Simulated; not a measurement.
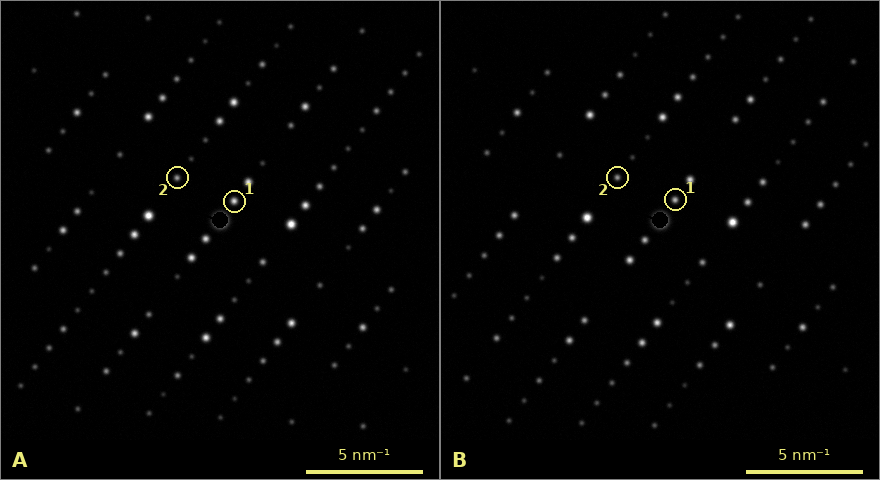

Kinematic electron diffraction patterns (200 kV, B = 0.5 Å², same scale) along [1-10] of the run's own cell, for the start and the end of one relaxation of Sr2Cl3 with the program, DFT PBE, scalar-relativistic, plane waves, PAW. k mesh 12×12×12. The start is a generated model structure, and the relaxation ends in the nearest stationary point of its symmetry, not necessarily the ground state. Spot 1 is -1 -1 -1 and spot 2 is 0 0 -1 in both.

Start structure:

```
CELL_PARAMETERS angstrom
2.24952 1.29876 9.23743
-2.24952 1.29876 9.23743
0.00000 -2.59753 9.23743
ATOMIC_POSITIONS crystal
Sr 0.39642 0.39642 0.39642
Sr 0.60358 0.60358 0.60358
Cl 0.00000 0.00000 0.00000
Cl 0.22213 0.22213 0.22213
Cl 0.77787 0.77787 0.77787
```

Question: Which pattern belongs to the start structure, and which to the relaxed one?

Answer: B is the start: its cell gives d(1) = 9.237 Å, d(2) = 3.858 Å and an angle of 82.0°. A is the relaxed structure, with d(1) = 9.811 Å (+6.2 %), d(2) = 3.859 Å (+0.0 %) and 82.5°.

Question: Name reflections whose intensity changes strongly on relaxation.

Answer: 5 5 5 goes from 10 to 4.1 % of the strongest spot; 3 3 2 goes from 18 to 38 % of the strongest spot; 2 2 4 goes from 7.3 to 16 % of the strongest spot.

Question: What did the relaxation do to the structure and the energy?

Answer: The volume changed by +6.0 % to 34.33 Å³ an atom; with the mean shift removed, the atoms moved by up to 0.18 Å relative to the cell; the space group stayed R-3m (No. 166); the free energy fell by 1.8 meV an atom. Relaxed cell: a = 10.148 Å, b = 10.148 Å, c = 10.148 Å, α = 25.59°, β = 25.59°, γ = 25.59°.

Time and hardware: the PBE cell relaxation behind this (5 atoms in its input) took 3.7 min on one thread of Intel Xeon 6975P-C (Granite Rapids), with a peak memory of 0.9 GiB. The command was `dft run input.yaml --threads 1 --pin off --max-ram 2560MiB --backend cpu --events-out ev --progress --plain --runs-dir out`. The host was shared, and the program was a development build.
